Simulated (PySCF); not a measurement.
Mean static polarisability of Pd⁺ ([Kr] 4d⁹). Finite fields; PySCF, ANO-RCC-VTZP, spin-free X2C-1e, unrestricted single determinants, no spin-orbit coupling. 36 core electrons frozen.

The results, method by method:

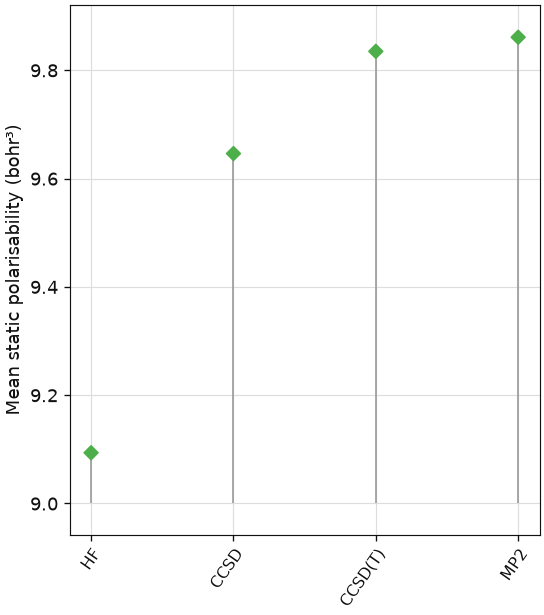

```json
{"Method": "HF", "Mean static polarisability (bohr³)": "9.094"}
{"Method": "MP2", "Mean static polarisability (bohr³)": "9.861"}
{"Method": "CCSD", "Mean static polarisability (bohr³)": "9.646"}
{"Method": "CCSD(T)", "Mean static polarisability (bohr³)": "9.835"}
```

The values run from 9.094 bohr³ (HF) to 9.861 bohr³ (MP2).

Limits of the model: basis without added diffuse functions.
